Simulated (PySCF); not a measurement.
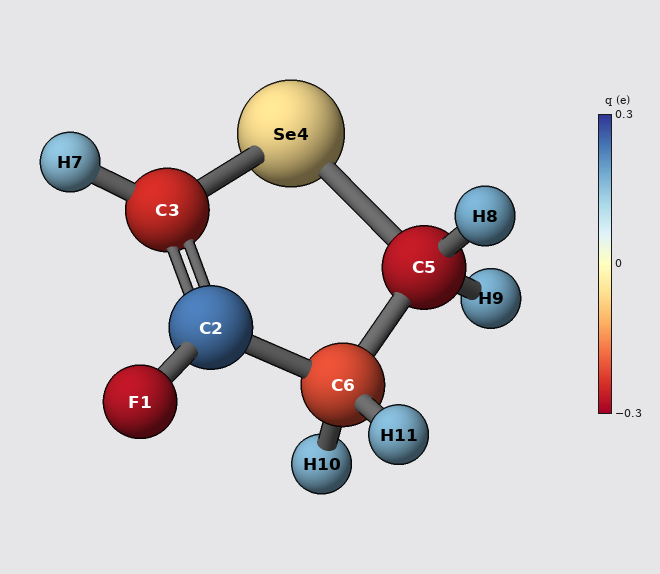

Atoms are coloured by their Mulliken charges. Computed geometry: PBE0-D3(BJ)/def2-SVP optimisation. No frequency run is at hand to confirm it as a minimum. Method: PBE0/pcSseg-1 in chloroform (IEF-PCM) (PySCF 2.14.0).

Q: Which atom carries the highest charge (most positive or least negative)?

A: C2 (0.23 e).

Q: And the lowest?

A: F1, C5 (−0.27 e).

Give the Mulliken charges atom by atom.

| atom | value (e) |
| --- | --- |
| F1 | −0.27 |
| C2 | 0.23 |
| C3 | −0.24 |
| Se4 | −0.06 |
| C5 | −0.27 |
| C6 | −0.21 |
| H7 | 0.15 |
| H8 | 0.17 |
| H9 | 0.17 |
| H10 | 0.16 |
| H11 | 0.16 |

Mulliken values depend strongly on the basis set and can even reverse the polarity of a bond.

Time and hardware: the PBE0/pcSseg-1 NMR shielding run behind this (11 atoms in its input) needed 16 s on one thread of Intel Xeon Platinum 8488C, with a peak memory of 0.78 GiB. The host was shared, so the time is rough.
